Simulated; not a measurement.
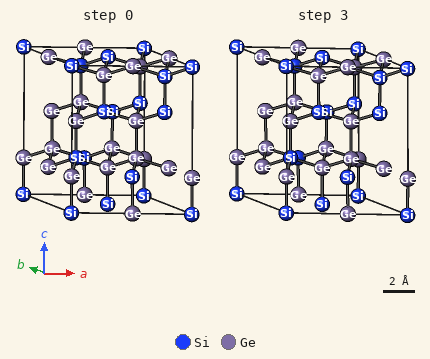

The structure of solid Si5Ge7 (a generated structure, set up in P1) (coarse preliminary run) before (left) and after (right) a relaxation, at one scale.

Style: ball-and-stick. Shown: the cell of the calculation, slightly off an axis.

Case: elements placed on the diamond lattice with unlike neighbours, relaxed further on a centred mesh.

All numbers below come from DFT PBE, scalar-relativistic, plane waves, PAW.

Input file:
```yaml
crystal:
  lattice:
    - [-5.6361771725, -5.5344272033, 0.0417881684]
    - [-0.0408666965, 5.5335057314, 5.6349615616]
    - [-5.6619081165, 5.6019463156, -5.6625354493]
  atoms:
    - { symbol: Si, position: [0.9977659043, 0.002077119, 0.9981975914] }
    - { symbol: Si, position: [0.8331409041, 0.1606809715, 0.6693390617] }
    - { symbol: Si, position: [0.3336771175, 0.1663116656, 0.6688374713] }
    - { symbol: Si, position: [0.1674171625, 0.3305845581, 0.3342204808] }
    - { symbol: Si, position: [0.4979680647, 0.5010657826, 0.0002764164] }
    - { symbol: Si, position: [0.8303479913, 0.6683900653, 0.6667974798] }
    - { symbol: Si, position: [0.8350516051, 0.1630334778, 0.9128078691] }
    - { symbol: Si, position: [0.3368157488, 0.6646746363, 0.9175321109] }
    - { symbol: Si, position: [0.6702668278, 0.8360325992, 0.58613714] }
    - { symbol: Si, position: [0.5010769909, 0.0002879285, 0.2496633147] }
    - { symbol: Ge, position: [0.5039163741, 0.9971087688, 0.0005383536] }
    - { symbol: Ge, position: [0.6659086445, 0.3286648393, 0.3337489007] }
    - { symbol: Ge, position: [0.0030044564, 0.4958138921, 0.9950804218] }
    - { symbol: Ge, position: [0.3388723769, 0.6674307686, 0.6695445806] }
    - { symbol: Ge, position: [0.6650714825, 0.8354007786, 0.3374848912] }
    - { symbol: Ge, position: [0.1712303981, 0.8351436081, 0.3317584053] }
    - { symbol: Ge, position: [0.330561937, 0.1687709972, 0.91702058] }
    - { symbol: Ge, position: [0.6666326758, 0.3320180007, 0.5884950068] }
    - { symbol: Ge, position: [0.1647102176, 0.3285829154, 0.5830668654] }
    - { symbol: Ge, position: [0.4956664552, 0.4989488652, 0.2491080558] }
    - { symbol: Ge, position: [0.0031306486, 0.4964114019, 0.2492507528] }
    - { symbol: Ge, position: [0.8299581911, 0.6695187417, 0.9158070747] }
    - { symbol: Ge, position: [0.1642407406, 0.8357330378, 0.5865972582] }
    - { symbol: Ge, position: [0.9997242913, 0.0039544997, 0.2465653882] }
  symmetry: { detect: false }
basis:
  ecutwfc: 420
kpoints:
  mp_grid: { grid: [3, 3, 2] }
hamiltonian:
  xc: pbe
scf:
  occupations: { method: gaussian, width: 0.1 }
  lower_state_search: "off"
output:
  forces: true
  stress: true
  eigenvalues: true
relax:
  adjacent_minimum: "off"
  f_tol: 0.04
  max_steps: 25
  cell: { stress_tol: 0.3 }
```

Launched with:
```bash
dft run input.yaml --threads 4 --pin off --max-ram 9216MiB --backend cpu --events-out ev --progress --plain --runs-dir out
```

### Summarise the run.

The energy falls by 53.5 meV per cell of the calculation in 2 accepted moves (3 points after the start). Largest force component: 0.051 eV/Å at the start, 0.02 eV/Å at the end. Pressure: 0.03 GPa at the start and −0.01 GPa at the end. At 1 point the geometry stayed and the basis and grid were re-selected for the new cell (energy shift of 0.1 meV per cell of the calculation at most each time). Si4 moves most relative to the cell: 0.011 Å along [−2 2 −1]. By element the largest moves are Si 0.011 Å, Ge 0.009 Å. The drawn cell changes as follows: a 7.899 → 7.962 Å (+0.8 %), b 7.898 → 7.961 Å (+0.8 %), c 9.773 → 9.723 Å (−0.5 %), α 90.5° → 90.0°, β 89.5° → 90.0°, γ 118.9° → 120.0°; the volume changes by +0.1 %. Among the contacts that change: Si2–Ge18 2.438 → 2.445 Å, Ge11–Ge17 2.493 → 2.500 Å, Si3–Ge19 2.412 → 2.419 Å, Ge12–Ge20 2.468 → 2.474 Å. The space group stays P1 (No. 1). The run took 2 min on 4 threads of Arm Neoverse V1 (shared host), peak memory 1.9 GiB.
